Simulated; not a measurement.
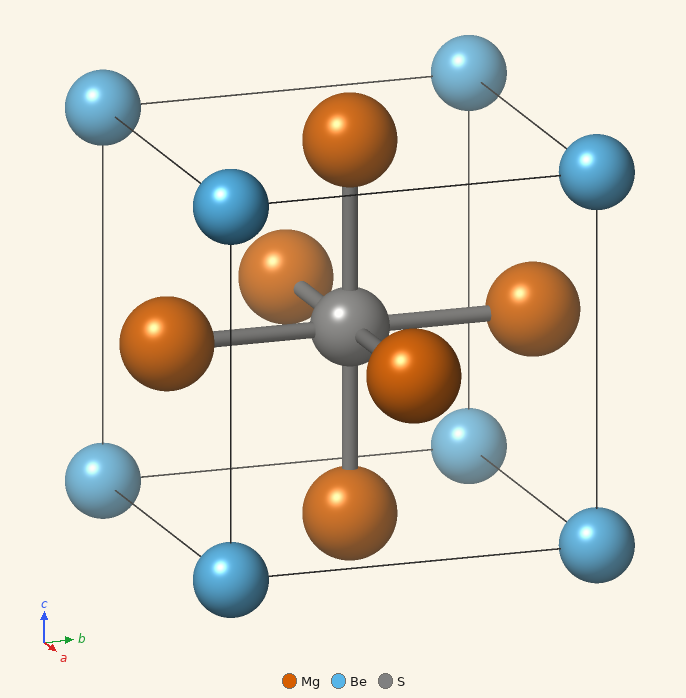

Ball-and-stick model, viewed slightly off an axis. The lines enclose the conventional unit cell; boundary atoms appear with their images. Cell: a = 4.78 Å, b = 4.78 Å, c = 4.78 Å, α = 90.00°, β = 90.00°, γ = 90.00°.

Origin of the cell: a structure type filled with these elements by a generator (whether the compound takes this form wasn't checked). Earlier steps of the study, as a rule a relaxation of our own, may have changed the cell and positions, so they can lie some per cent off the listed ones. It went into a calculation with the program.

Describe the crystal.

The compound is Mg3BeS. Its lattice is primitive cubic, its space group Pm-3m (No. 221). The arrangement is known as cubic antiperovskite. Content of the cell: 3 Mg, 1 Be, 1 S (Z = 1). Each Mg is bonded to two S in a linear arrangement at about 2.4 Å. The coordination shell of S holds six Mg in an octahedral arrangement at about 2.4 Å. The bonds build a three-dimensional framework; Be atoms get no bond from the drawing's distance rule.

Method used: DFT PBE, scalar-relativistic, plane waves, PAW. It ran with cutoff 420 eV, an 8×8×8 grid in reciprocal space, Gaussian smearing of 0.1 eV, no spin polarisation.

Classify it as metallic or gapped, with the value.

A metal: bands cross the Fermi level.

How charged are the atoms, by the Bader scheme?

Mg +1.32 e; Be -1.56 e; S -2.39 e.

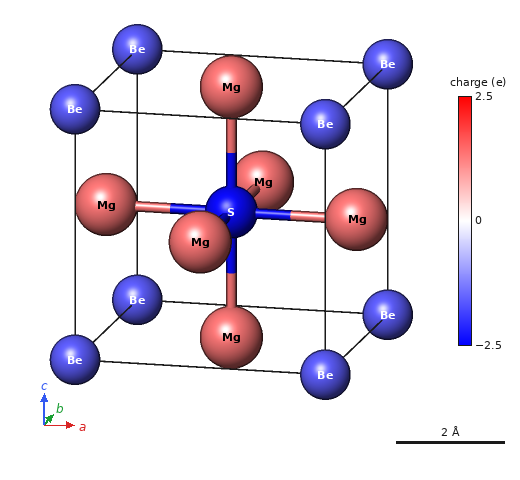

The atoms coloured by those charges. The run's cell of 5 atoms is drawn.

Is the structure in equilibrium?

Yes. All forces vanish to within 0.01 eV/Å. The pressure is 0.0 GPa, close to zero.

The PBE single point behind this (5 atoms in its input) took 1.9 min of wall time on one thread of Intel Xeon at 2.5 GHz (Skylake/Cascade Lake), with a peak memory of 0.46 GiB. Launch command: `dft run input.yaml --threads 1 --pin off --max-ram 2560MiB --backend cpu --events-out ev --progress --plain --runs-dir out`. The host was shared, so the time is rough. The program was a development build.
